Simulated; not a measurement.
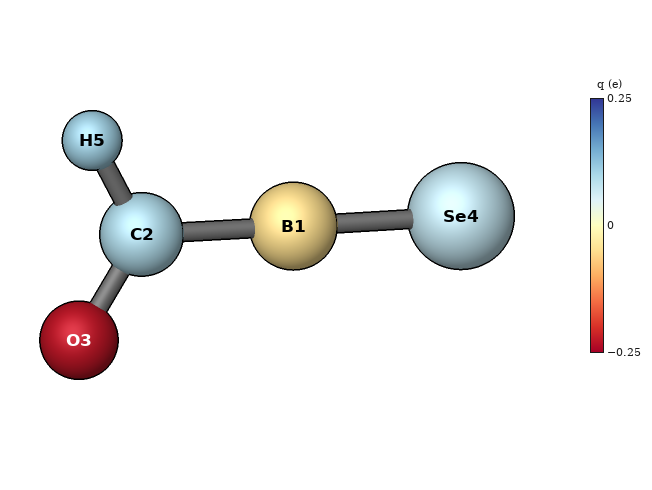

Atoms are coloured by their Mulliken charges. Computed geometry: PBE0-D4/def2-TZVP optimisation. No frequency run is at hand to confirm it as a minimum. Properties computed with RKS PBE0-D4/def2-TZVP.

Give the Mulliken charges atom by atom.

```csv
atom,value (e)
B1,−0.05
C2,0.09
O3,−0.23
Se4,0.08
H5,0.11
```

Mulliken values depend strongly on the basis set and can even reverse the polarity of a bond.

Timing: the PBE0-D4/def2-TZVP run behind this (5 atoms in its input) needed 25 s on 2 threads of AMD EPYC 7R43. The host was shared, so the time is rough. The program was a development build.
